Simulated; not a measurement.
# Y on Co(0001): change of the work function

How does one ordered layer of Y (top site) change the work function of Co(0001), and what dipole does each adsorbate carry?

Method: plane-wave DFT, PBE, built-in PAW, in the first sound run; inputs show where later runs differ.

## 1. The starting structure

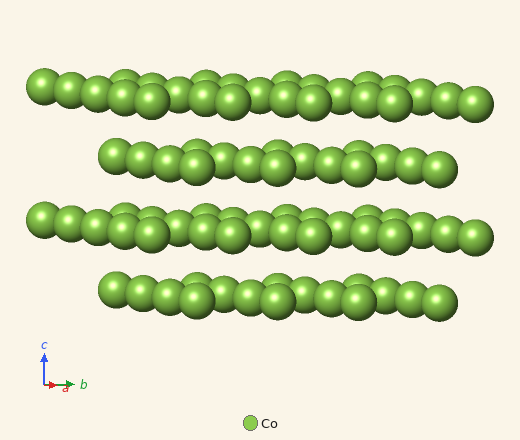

Start, viewed from the side, with the c axis up; cobalt green. 4×4×1 cells are drawn. Some periodic images of atoms are drawn too.

The cell holds 4 atoms: 4 Co. Its edges and angles: a = 2.510 Å, b = 2.510 Å, c = 24.107 Å, α = 90.0°, β = 90.0°, γ = 60.0°. Vacuum lies along c.

Coordinates:

```cif
data_structure
_symmetry_space_group_name_H-M 'P 1'
_symmetry_Int_Tables_number 1
_cell_length_a 2.5100
_cell_length_b 2.5100
_cell_length_c 24.1068
_cell_angle_alpha 90.000
_cell_angle_beta 90.000
_cell_angle_gamma 60.000
_cell_volume 131.53
loop_
_atom_site_label
_atom_site_type_symbol
_atom_site_fract_x
_atom_site_fract_y
_atom_site_fract_z
_atom_site_occupancy
Co1 Co 0.66667 0.66667 0.37334 1
Co2 Co 0.00000 0.00000 0.45778 1
Co3 Co 0.66667 0.66667 0.54222 1
Co4 Co 0.00000 0.00000 0.62666 1
```

## 2. The clean slab

The bare slab comes first, as the zero from which every change is counted. The two lowest layers are held at bulk places and the upper ones relax. The dipole correction removes the false field that a one-sided slab makes across the periodic vacuum, so each face gets a flat vacuum level of its own.

File input.yaml:

```yaml
crystal:
  lattice:
    - [2.51, 0.0, 0.0]
    - [1.255, 2.1737237635, 0.0]
    - [0.0, 0.0, 24.10683]
  atoms:
    - { symbol: Co, position: [0.6666666667, 0.6666666667, 0.3733381784], spin: 1.7 }
    - { symbol: Co, position: [0.0, 0.0, 0.4577793928], spin: 1.7 }
    - { symbol: Co, position: [0.6666666667, 0.6666666667, 0.5422206072], spin: 1.7 }
    - { symbol: Co, position: [0.0, 0.0, 0.6266618216], spin: 1.7 }
magnetization:
  spin_polarized: true
kpoints:
  mp_grid: { grid: [14, 14, 1] }
hamiltonian:
  xc: pbe
scf:
  occupations: { method: fermi_dirac, width: 0.1 }
  convergence: { dr2_threshold: 1.0e-08 }
efield:
  axis: 3
  dipole_correction: true
  ramp_position: 0.97
  ramp_width: 0.06
relax:
  f_tol: 0.02
  max_steps: 60
  constraints: [{ sites: [0, 1] }]
output:
  write_potential: true
  write_density: true
  volumetric_format: npy
```

On the command line:

```console
$ dft run input.yaml --threads 4 --pin off --max-ram 12288MiB --backend cpu --events-out ev --progress --plain --runs-dir out
```

Numbers of over 12 decimals in the logs are rounded to 6 here.

Output:

```text
Engine: dft, x86_64-unknown-linux-gnu
Pseudopotentials: kind: paw
Pseudopotential: Co, paw, valence charge 17, recommended cutoff 420 eV (normal), Co.paw
Functional definition: PBE
  parameter kappa = 0.804
  parameter beta = 0.066725
  exchange = pbe_x(kappa = kappa, mu = beta*pi^2/3)
  correlation = pbe_c(beta = beta)
Crystal: 4 atoms, lattice volume = 131.528 Å³
Basis set: ecut = 420 eV, 2559 PW (Γ), exchange–correlation on 36×36×324 points (8 copies of the dense FFT grid, shifted against one another)
Bands: 45, of which v1, the nominal top of the filled ones, is band 34 counted from 1 (33 counted from 0)
Symmetry: 6 space group operations
k-points: 24 of 196 (time reversal used)
Non-local potential: Co, projectors of the file, l = 0: 3, l = 1: 2, l = 2: 3, l = 3: 1
PAW form: soft (Blöchl's): semilocal exchange-correlation on the pseudo side does not see the compensation charge
PAW one-centre angular grid: Co, 590 points (default); XC on 64 Gauss nodes
Initial density: superposition of atomic densities (neutral atoms: chi_scale 0, normalization atom)
Starting moments: Σ|m| = 6.8 μB on 4 of 4 sites
Initial wavefunctions: pseudopotential atomic-orbital guess
Functional: x = pbe(κ = 0.804, μ = 0.219515), c = pbe(β = 0.066725)
SCF iter   1: F=—  HF=-20501.301652 eV  |F-HF|=—  |Δ(HF+E_count)|=         —  Δρ=4.96e-2 (↑1.05e-2 ↓4.96e-2)  dr2=5.46e0  dr2_m=7.33e-1  M=6.868 μB ∫|m|=7.073 μB  β_m=1.00  ethr=3.10e-3  p=0.000 e·Å  D=5.24e-13 V/Å  ΔV_dip=-0.00 eV  dr2_dipole=9.13e-8  V_vac-E_F(+/−)=7.43/7.43 eV  ⟨swp⟩=11.7  Hψ=11324  notcnv=0  defer=18
Mixer restart at iter 1: flushing history
efield: sawtooth ramp at fractional position 0.9700 (set: `efield.ramp_position`, or a place that a band, a saddle search or an elastic batch's reference lends), width 0.0600; the density the first Hamiltonian is built on has a dipole p = 0.000 e·Å; the dipole correction subtracts the counter field D = 5.24e-13 V/Å, which shifts the + side's vacuum level by -0.00 eV against the − side's; the planar-averaged density in the ramp window peaks in size at 9.3e-6 e/Å³
preconditioner: auto → LDOS  [metal: Δε(μ)=0.016 eV  Ē_g=6.897 eV  σ=0.100 eV  W_gap=0.04  n_scr=18 (ndim 8)  ℏωp=19.4 eV  f_vac=0.597  D(μ)=4.52/eV (n_scr^D=18)]
spin=Collinear: LDOS preconditioning applied to the charge; magnetization (m = ρ↑ − ρ↓) channel mixes plain (no charge-response kernel on spin).
SCF iter   2: F=—  HF=-20500.655876 eV  |F-HF|=—  |Δ(HF+E_count)|=   6.46e-1  Δρ=1.22e-2 (↑1.22e-2 ↓7.38e-3)  dr2=4.59e-1  dr2_m=7.10e-2  M=6.883 μB ∫|m|=7.353 μB  β_m=0.34  ethr=3.10e-3  p=-0.000 e·Å  D=-1.63e-5 V/Å  ΔV_dip=0.00 eV  dr2_dipole=1.11e-8  V_vac-E_F(+/−)=6.49/6.49 eV  ⟨swp⟩=2.8  Hψ=3897  notcnv=0  defer=52
density mixer auto → msr1: a metal under ldos (density of states about μ 3.21 of a free-electron gas's, 18 screened modes)
SCF iter   3: F=—  HF=-20501.971550 eV  |F-HF|=—  |Δ(HF+E_count)|=    1.32e0  Δρ=4.67e-3 (↑4.67e-3 ↓4.44e-3)  dr2=8.61e-2  dr2_m=1.49e-2  M=6.885 μB ∫|m|=7.435 μB  β_m=0.48  ethr=6.75e-4  p=-0.000 e·Å  D=-1.71e-5 V/Å  ΔV_dip=0.00 eV  dr2_dipole=4.97e-9  V_vac-E_F(+/−)=5.88/5.88 eV  ⟨swp⟩=3.0  Hψ=3741  notcnv=0  defer=51
SCF iter   4: F=—  HF=-20502.967194 eV  |F-HF|=—  |Δ(HF+E_count)|=         —  Δρ=4.94e-3 (↑4.94e-3 ↓2.72e-3)  dr2=4.38e-2  dr2_m=6.00e-3  M=6.911 μB ∫|m|=7.579 μB  β_m=0.48  ethr=1.27e-4  p=-0.000 e·Å  D=-1.78e-7 V/Å  ΔV_dip=0.00 eV  dr2_dipole=1.53e-8  V_vac-E_F(+/−)=5.25/5.25 eV  ⟨swp⟩=3.2  Hψ=4762  notcnv=0  defer=53
SCF iter   5: F=—  HF=-20503.129318 eV  |F-HF|=—  |Δ(HF+E_count)|=   1.62e-1  Δρ=2.40e-3 (↑1.64e-3 ↓2.40e-3)  dr2=1.32e-2  dr2_m=1.29e-3  M=6.846 μB ∫|m|=7.537 μB  β_m=0.67  ethr=6.44e-5  p=-0.000 e·Å  D=-4.34e-6 V/Å  ΔV_dip=0.00 eV  dr2_dipole=4.56e-10  V_vac-E_F(+/−)=5.09/5.09 eV  ⟨swp⟩=2.3  Hψ=3991  notcnv=0  defer=62
SCF iter   6: F=—  HF=-20503.158768 eV  |F-HF|=—  |Δ(HF+E_count)|=   2.95e-2  Δρ=9.35e-4 (↑7.53e-4 ↓9.35e-4)  dr2=2.47e-3  dr2_m=1.20e-4  M=6.815 μB ∫|m|=7.517 μB  β_m=0.82  ethr=1.94e-5  p=0.000 e·Å  D=1.06e-6 V/Å  ΔV_dip=-0.00 eV  dr2_dipole=6.12e-9  V_vac-E_F(+/−)=5.03/5.03 eV  ⟨swp⟩=2.2  Hψ=3795  notcnv=0  defer=62
SCF iter   7: F=—  HF=-20503.161773 eV  |F-HF|=—  |Δ(HF+E_count)|=   3.00e-3  Δρ=5.24e-4 (↑5.24e-4 ↓4.70e-4)  dr2=9.86e-4  dr2_m=1.08e-5  M=6.800 μB ∫|m|=7.510 μB  β_m=0.72  ethr=3.63e-6  p=-0.000 e·Å  D=-7.10e-6 V/Å  ΔV_dip=0.00 eV  dr2_dipole=4.29e-8  V_vac-E_F(+/−)=5.00/5.00 eV  ⟨swp⟩=2.5  Hψ=4216  notcnv=0  defer=64
SCF iter   8: F=—  HF=-20503.161721 eV  |F-HF|=—  |Δ(HF+E_count)|=   5.22e-5  Δρ=1.95e-4 (↑1.19e-4 ↓1.95e-4)  dr2=6.26e-5  dr2_m=5.90e-6  M=6.798 μB ∫|m|=7.512 μB  β_m=0.69  ethr=1.45e-6  p=0.000 e·Å  D=1.86e-6 V/Å  ΔV_dip=-0.00 eV  dr2_dipole=2.10e-9  V_vac-E_F(+/−)=4.99/4.99 eV  ⟨swp⟩=2.6  Hψ=4109  notcnv=0  defer=65
SCF iter   9: F=—  HF=-20503.161728 eV  |F-HF|=—  |Δ(HF+E_count)|=   7.31e-6  Δρ=4.50e-5 (↑3.21e-5 ↓4.50e-5)  dr2=6.00e-6  dr2_m=5.14e-7  M=6.797 μB ∫|m|=7.513 μB  β_m=0.68  ethr=9.20e-8  p=-0.000 e·Å  D=-8.08e-7 V/Å  ΔV_dip=0.00 eV  dr2_dipole=2.20e-9  V_vac-E_F(+/−)=4.98/4.98 eV  ⟨swp⟩=2.3  Hψ=3197  notcnv=0  defer=65
SCF iter  10: F=—  HF=-20503.161731 eV  |F-HF|=—  |Δ(HF+E_count)|=   2.72e-6  Δρ=1.32e-5 (↑1.16e-5 ↓1.32e-5)  dr2=1.96e-7  dr2_m=1.34e-7  M=6.797 μB ∫|m|=7.513 μB  β_m=0.75  ethr=8.82e-9  p=0.000 e·Å  D=8.30e-7 V/Å  ΔV_dip=-0.00 eV  dr2_dipole=4.05e-11  V_vac-E_F(+/−)=4.98/4.98 eV  ⟨swp⟩=2.4  Hψ=3732  notcnv=0  defer=65
SCF iter  11: F=—  HF=-20503.161731 eV  |F-HF|=—  |Δ(HF+E_count)|=   3.92e-7  Δρ=1.31e-5 (↑4.19e-6 ↓1.31e-5)  dr2=1.86e-7  dr2_m=4.98e-8  M=6.796 μB ∫|m|=7.513 μB  β_m=0.85  ethr=2.89e-10  p=-0.000 e·Å  D=-1.86e-6 V/Å  ΔV_dip=0.00 eV  dr2_dipole=3.55e-9  V_vac-E_F(+/−)=4.98/4.98 eV  ⟨swp⟩=3.0  Hψ=4464  notcnv=0  defer=65
SCF iter  12: F=—  HF=-20503.161731 eV  |F-HF|=—  |Δ(HF+E_count)|=   5.81e-8  Δρ=7.08e-6 (↑4.47e-6 ↓7.08e-6)  dr2=1.24e-7  dr2_m=1.15e-8  M=6.796 μB ∫|m|=7.513 μB  β_m=0.76  ethr=2.73e-10  p=0.000 e·Å  D=3.39e-6 V/Å  ΔV_dip=-0.00 eV  dr2_dipole=1.53e-8  V_vac-E_F(+/−)=4.98/4.98 eV  ⟨swp⟩=2.0  Hψ=3014  notcnv=0  defer=65
SCF iter  13: F=—  HF=-20503.161731 eV  |F-HF|=—  |Δ(HF+E_count)|=   2.41e-8  Δρ=2.29e-6 (↑2.29e-6 ↓2.01e-6)  dr2=1.55e-8  dr2_m=2.05e-9  M=6.796 μB ∫|m|=7.513 μB  β_m=0.68  ethr=1.82e-10  p=-0.000 e·Å  D=-1.36e-6 V/Å  ΔV_dip=0.00 eV  dr2_dipole=1.23e-9  V_vac-E_F(+/−)=4.98/4.98 eV  ⟨swp⟩=2.1  Hψ=3182  notcnv=0  defer=65
[...]
preconditioner: auto → LDOS  [metal: Δε(μ)=0.064 eV  Ē_g=6.722 eV  σ=0.100 eV  W_gap=0.16  n_scr=12 (ndim 8)  ℏωp=19.4 eV  f_vac=0.612  D(μ)=3.70/eV (n_scr^D=16)]
spin=Collinear: LDOS preconditioning applied to the charge; magnetization (m = ρ↑ − ρ↓) channel mixes plain (no charge-response kernel on spin).
SCF iter   2: F=—  HF=-20503.184989 eV  |F-HF|=—  |Δ(HF+E_count)|=   9.00e-5  Δρ=1.22e-4 (↑1.22e-4 ↓1.20e-4)  dr2=2.99e-4  dr2_m=1.19e-6  M=6.772 μB ∫|m|=7.474 μB  β_m=0.31  ethr=1.39e-6  p=0.002 e·Å  D=2.51e-3 V/Å  ΔV_dip=-0.06 eV  dr2_dipole=1.15e-4  V_vac-E_F(+/−)=4.94/5.00 eV  ⟨swp⟩=2.1  Hψ=3197  notcnv=0  defer=79
density mixer auto → msr1: a metal under ldos (density of states about μ 2.81 of a free-electron gas's, 18 screened modes)
SCF iter   3: F=—  HF=-20503.184989 eV  |F-HF|=—  |Δ(HF+E_count)|=   3.77e-8  Δρ=1.23e-4 (↑1.23e-4 ↓6.41e-5)  dr2=7.86e-5  dr2_m=5.03e-6  M=6.772 μB ∫|m|=7.474 μB  β_m=0.43  ethr=4.39e-7  p=0.002 e·Å  D=2.39e-3 V/Å  ΔV_dip=-0.06 eV  dr2_dipole=2.54e-5  V_vac-E_F(+/−)=4.94/4.99 eV  ⟨swp⟩=1.6  Hψ=2360  notcnv=0  defer=79
SCF iter   4: F=—  HF=-20503.185003 eV  |F-HF|=—  |Δ(HF+E_count)|=   1.40e-5  Δρ=5.55e-5 (↑5.01e-5 ↓5.55e-5)  dr2=2.16e-5  dr2_m=2.47e-6  M=6.773 μB ∫|m|=7.475 μB  β_m=0.50  ethr=1.16e-7  p=0.002 e·Å  D=2.44e-3 V/Å  ΔV_dip=-0.06 eV  dr2_dipole=6.13e-6  V_vac-E_F(+/−)=4.93/4.99 eV  ⟨swp⟩=1.9  Hψ=2645  notcnv=0  defer=79
SCF iter   5: F=—  HF=-20503.185011 eV  |F-HF|=—  |Δ(HF+E_count)|=   8.64e-6  Δρ=5.18e-5 (↑5.18e-5 ↓3.23e-5)  dr2=9.20e-7  dr2_m=2.00e-6  M=6.773 μB ∫|m|=7.476 μB  β_m=0.64  ethr=3.18e-8  p=0.002 e·Å  D=2.48e-3 V/Å  ΔV_dip=-0.06 eV  dr2_dipole=2.20e-7  V_vac-E_F(+/−)=4.93/4.99 eV  ⟨swp⟩=2.0  Hψ=3042  notcnv=0  defer=79
SCF iter   6: F=—  HF=-20503.185015 eV  |F-HF|=—  |Δ(HF+E_count)|=   3.55e-6  Δρ=2.49e-5 (↑2.49e-5 ↓7.63e-6)  dr2=7.40e-7  dr2_m=1.74e-7  M=6.774 μB ∫|m|=7.476 μB  β_m=0.62  ethr=1.35e-9  p=0.002 e·Å  D=2.51e-3 V/Å  ΔV_dip=-0.06 eV  dr2_dipole=1.45e-8  V_vac-E_F(+/−)=4.93/4.99 eV  ⟨swp⟩=2.9  Hψ=4244  notcnv=0  defer=79
SCF iter   7: F=—  HF=-20503.185015 eV  |F-HF|=—  |Δ(HF+E_count)|=   1.94e-7  Δρ=8.76e-6 (↑7.69e-6 ↓8.76e-6)  dr2=3.09e-7  dr2_m=2.25e-8  M=6.774 μB ∫|m|=7.476 μB  β_m=0.56  ethr=1.09e-9  p=0.002 e·Å  D=2.51e-3 V/Å  ΔV_dip=-0.06 eV  dr2_dipole=6.06e-8  V_vac-E_F(+/−)=4.93/4.99 eV  ⟨swp⟩=2.1  Hψ=3789  notcnv=0  defer=79
SCF iter   8: F=—  HF=-20503.185015 eV  |F-HF|=—  |Δ(HF+E_count)|=   5.31e-8  Δρ=3.59e-6 (↑3.59e-6 ↓2.00e-6)  dr2=1.12e-8  dr2_m=8.55e-9  M=6.774 μB ∫|m|=7.476 μB  β_m=0.67  ethr=4.54e-10  p=0.002 e·Å  D=2.51e-3 V/Å  ΔV_dip=-0.06 eV  dr2_dipole=7.29e-10  V_vac-E_F(+/−)=4.93/4.99 eV  ⟨swp⟩=2.6  Hψ=3582  notcnv=0  defer=79
SCF iter   9: F=—  HF=-20503.185015 eV  |F-HF|=—  |Δ(HF+E_count)|=   3.41e-8  Δρ=1.91e-6 (↑1.79e-6 ↓1.91e-6)  dr2=1.44e-8  dr2_m=1.35e-9  M=6.774 μB ∫|m|=7.476 μB  β_m=0.54  ethr=1.64e-11  p=0.002 e·Å  D=2.51e-3 V/Å  ΔV_dip=-0.06 eV  dr2_dipole=2.51e-11  V_vac-E_F(+/−)=4.93/4.99 eV  ⟨swp⟩=2.7  Hψ=4081  notcnv=0  defer=79
SCF iter  10: F=—  HF=-20503.185015 eV  |F-HF|=—  |Δ(HF+E_count)|=   4.07e-9  Δρ=6.89e-7 (↑6.89e-7 ↓5.71e-7)  dr2=3.19e-10  dr2_m=3.21e-10  M=6.774 μB ∫|m|=7.476 μB  β_m=0.63  ethr=1.64e-11  p=0.002 e·Å  D=2.51e-3 V/Å  ΔV_dip=-0.06 eV  dr2_dipole=5.13e-12  V_vac-E_F(+/−)=4.93/4.99 eV  ⟨swp⟩=2.1  Hψ=3510  notcnv=0  defer=79
SCF iter  11: F=-20503.185015 eV  HF=-20503.185015 eV  |F-HF|=5.29e-9  |Δ(HF+E_count)|=   5.83e-9  Δρ=8.12e-7 (↑4.94e-7 ↓8.12e-7)  dr2=5.19e-9  dr2_m=1.32e-10  M=6.774 μB ∫|m|=7.476 μB  ethr=1.00e-12  p=0.002 e·Å  D=2.51e-3 V/Å  ΔV_dip=-0.06 eV  dr2_dipole=1.46e-9  V_vac-E_F(+/−)=4.93/4.99 eV  ⟨swp⟩=6.3  Hψ=12689  notcnv=0
SCF 4 converged in 11 iterations: F = -20503.185015 eV  dr2 = 5.19e-9
relax step   4: F+E_penalty+E_count = -20503.18501476 eV  Δ(F+E_penalty+E_count) = -2.550e-4 eV  max|allowed force component| = 6.112e-3 eV/Å  Δτ_max = 0.0078 Å  (11 SCF iters, accepted)
NSCF: frozen V_eff on 24 k-points
the band table was solved once a step of the walk had ended and its energy, with any forces and stress, was formed, with the checks that follow a solve (11847 applications of the Hamiltonian). They found nothing against the state; the energy, forces and stress were not computed again (output.eigenvalues in the input reference)
WARN: The output density's exchange-correlation potential varies sharply where the density is thin. Do not read a vacuum level from v_tot or v_xc, or from such a field of the output density. On a cell that repeats whose density bears no net charge and no dipole along the vacuum's axis use v_es (v_loc + v_h of the components); under efield.dipole_correction with no amplitude use v_es + v_field, which holds any externa [...]
SCF converged after 11 iterations
Magnetization: 6.7737 μB (37.3869 up, 30.6131 down)
Absolute magnetization: 7.4788 μB (∫|ρ↑−ρ↓|, with the PAW one-centre terms)
Spin contamination: 0.1479 ħ² per cell (⟨S²⟩ above its minimum at these occupations)
Per-site moments (μB) at R_I (Å): [(1.806746, 1.030734), (1.746841, 1.030734), (1.732019, 1.000957), (1.780767, 1.000957)]
Free energy (F): -20503.185015 eV
Harris-Foulkes:  -20503.185015 eV  (|F-HF|=5.29e-9)
Internal energy: -20503.056442 eV  (E = F + TS)
E sigma→0 (E₀):  -20503.120729 eV
Entropy (-TS):   -0.128572 eV (-32.143 meV/atom)
Fermi energy:    2.952847 eV
Dipole field:    D = 0.002571 V/Å  (p = 0.001869 e·Å, saw-weighted, corrected)
Work function:   Φ+ = 4.9295 eV   Φ− = 4.9915 eV
Levels:          The Fermi level and band energies are counted from a zero that moves with the ramp; work functions are not
--- Per-component energies (eV) ---
  E_band       = -2041.884009
  E_kinetic    = 1808.885662
  E_local      = -151295.520558  (includes V_loc(G=0)·N_el)
  E_nonlocal   = 1821.401992
  E_hartree    = 74199.137760
  E_xc         = -632.266264
  E_vxc        = -815.559017  (∫ρ·V_xc dr)
  E_paw        = -6063.666949  (= ΣΔE_a)
  E_vpaw       = -1959.374116  (= ΣTr[D̂ρ^β])
  E_aug_tail   = 0.000301  (compensation charges beyond the density's cutoff)
  E_efield     = 0.000002  (sawtooth field / dipole correction)
  E_vefield    = 0.002948  (∫n·V_field dr)
  E_ewald      = 59658.971610
  E_smearing   = -0.128572  (= −TS)
  E_closure    = -0.000000  (closes the sum)
  Σ components = -20503.185015   (vs F -20503.185015, Δ=0.00e0)
--- Forces (eV/Å), atoms counted from 1 ---
  atom   1  Co     0.00000000     0.00000000     0.49638996
  atom   2  Co    -0.00000000     0.00000000    -0.49476598
  atom   3  Co    -0.00000000     0.00000000     0.00447109
  atom   4  Co     0.00000000    -0.00000000    -0.00611202
  max |Σ_I F_I| component: 1.70e-5 eV/Å
--- Band table (eV; the first three rows and the last of 48) ---
  k-point 0 ↑: bands = [... 30 lower, 0.6085, 1.1345, 1.1345, 1.5275, 1.5275, 1.8880, 1.8880, 2.0261, ... 7 higher]
  k-point 1 ↑: bands = [... 30 lower, 0.6754, 1.0700, 1.1111, 1.4478, 1.5110, 1.5771, 1.7882, 1.8878, ... 7 higher]
  k-point 2 ↑: bands = [... 30 lower, 0.8513, 0.8617, 1.1005, 1.1098, 1.4364, 1.4794, 1.8850, 1.9938, ... 7 higher]
  k-point 23 ↓: bands = [... 30 lower, 3.1175, 3.6966, 3.7526, 3.7979, 3.9285, 3.9879, 7.8890, 8.4576, ... 7 higher]
--- Relaxed structure (4 steps of the walk, 4 accepted, 0 SCFs on fresh bases) ---
  F+E_penalty+E_count = -20503.18501476 eV   max|allowed force component| = 6.112e-3 eV/Å
  atoms:
    - { symbol: Co, position: [0.666667, 0.666667, 0.373338] }
    - { symbol: Co, position: [0.0, 0.0, 0.4577793928] }
    - { symbol: Co, position: [0.666667, 0.666667, 0.542676] }
    - { symbol: Co, position: [-3.999954526040764e-18, 0, 0.623413] }
```

Run time: 53 s. Hardware: 4 threads of Intel Xeon Platinum 8259CL at 2.50GHz (Skylake/Cascade Lake), shared host; peak memory 0.64 GiB.

Relaxation path:

| step | energy less that of the first step (eV) | largest force component (eV/Å) |
| --- | --- | --- |
| 1 | 0.0000 | 0.4824 |
| 2 | -0.0152 | 0.3175 |
| 3 | -0.0230 | 0.0621 |
| 4 | -0.0233 | 0.0061 |

Forces are held to the 6 operations that the run works with; a distortion that breaks them can't arise in this run.

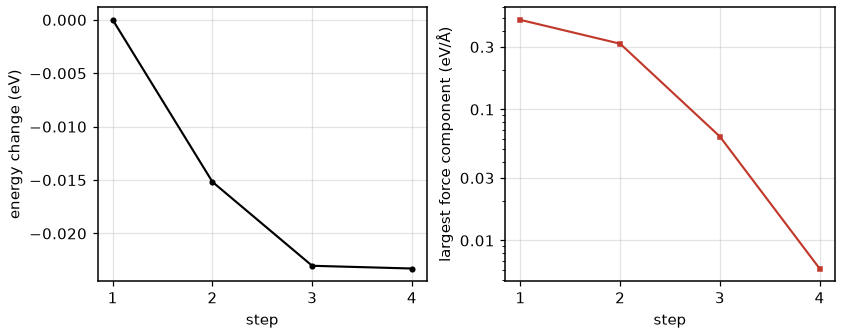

Energy and largest force along the relaxation.

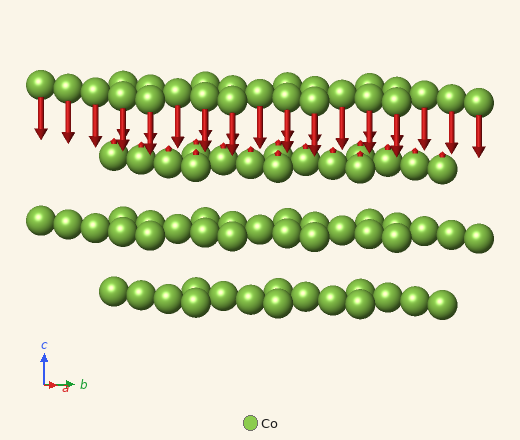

Displacements in the relaxation, exaggerated; the longest in the cell stands for 0.08 Å. 4×4×1 cells are drawn. Some periodic images of atoms are drawn too.

The atoms that moved most (Å):

| atom | dx | dy | dz | length |
| --- | --- | --- | --- | --- |
| Co4 | 0.000 | 0.000 | -0.078 | 0.078 |
| Co3 | 0.000 | 0.000 | 0.011 | 0.011 |

The relaxed structure:

```cif
data_structure
_symmetry_space_group_name_H-M 'P 1'
_symmetry_Int_Tables_number 1
_cell_length_a 2.5100
_cell_length_b 2.5100
_cell_length_c 24.1068
_cell_angle_alpha 90.000
_cell_angle_beta 90.000
_cell_angle_gamma 60.000
_cell_volume 131.53
loop_
_atom_site_label
_atom_site_type_symbol
_atom_site_fract_x
_atom_site_fract_y
_atom_site_fract_z
_atom_site_occupancy
Co1 Co 0.66667 0.66667 0.37334 1
Co2 Co 0.00000 0.00000 0.45778 1
Co3 Co 0.66667 0.66667 0.54268 1
Co4 Co 0.00000 0.00000 0.62341 1
```

This step gave:

```
energy at zero smearing        : -20503.1207 eV
total moment                   : 6.774 μB
site moments                   : 1.807, 1.747, 1.732, 1.781 μB
work function, upper face      : 4.929 eV
work function, lower face      : 4.991 eV
dipole along the normal        : 0.001869 e·Å
step between the vacuum levels : -0.06197 eV
```

Running mean over 2.03561 Å of the planar mean; the ramp of the sawtooth is left out. Table of electron's electrostatic potential energy less the Fermi level by z:

| z (Å) | electron's electrostatic potential energy less the Fermi level (eV) |
| --- | --- |
| 3 | 4.99 |
| 4 | 4.99 |
| 5 | 4.99 |
| 6 | 4.93 |
| 7 | 4.21 |
| 8 | -3.45 |
| 9 | -10.3 |
| 10 | -10.5 |
| 11 | -10.6 |
| 12 | -10.4 |
| 13 | -10.6 |
| 14 | -11.5 |
| 15 | -10.4 |
| 16 | -3.82 |
| 17 | 4.09 |
| 18 | 4.86 |
| 19 | 4.92 |
| 20 | 4.93 |
| 21 | 4.93 |

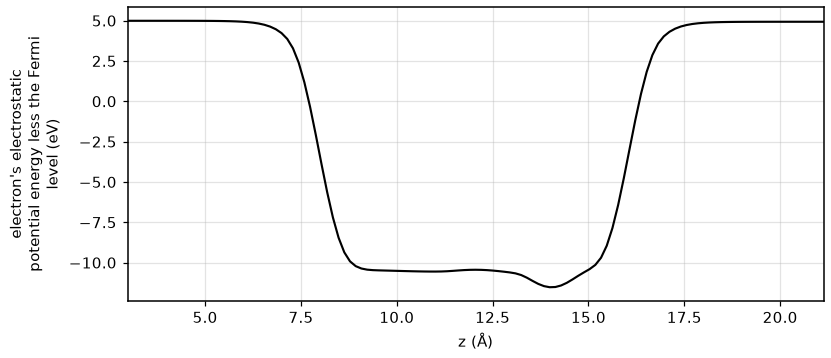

Electron's electrostatic potential energy less the Fermi level against z.

[end of part 1 of 5]

[Logs are printed without paths, hosts, clocks, repeated set-up lines and the standing remarks that a program may print on its own settings, such as how far it seeks lower states.]

[Hosts, paths, dates, database ids (printed as entryN), source tags and the programs' standing remarks are cut or masked in the printed files.]

[Maps of the electrostatic potential energy from the program leave out the sawtooth potential of an applied field or a dipole correction, so their vacuum need not be flat; planar profiles and work functions include it.]
